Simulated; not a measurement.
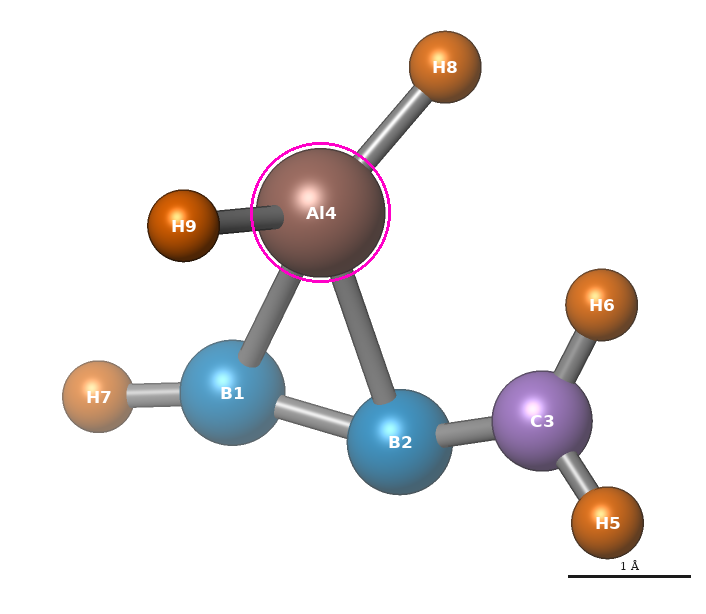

Orthographic view. Depth is shown by fading: the farther an atom, the more it takes the colour of the background. The computed structure is the end point of a PBE0-D4/def2-TZVP optimisation. No frequency run is at hand to confirm it as a minimum.

> Which atoms are bonded to the circled atom?

The circled atom is Al4; it is bonded to B1, B2, H8, H9.

> Of B1 and Al4, which is nearer the viewer?

Al4; the bond to B1 points away from the viewer, so it looks shorter than its 2.25 Å.

> What is the shortest path along bonds from the circled atom to H5?

Al4–B2–C3–H5, 3 bonds; through space the two are 3.49 Å apart.

> Which atom is nearest the viewer?

H9, 1.5 Å in front of the mean position.

The PBE0-D4/def2-TZVP run behind this (9 atoms in its input) took 55 s of wall time on 2 threads of Intel Xeon Platinum 8259CL. The host was shared with other jobs. The program was a development build.
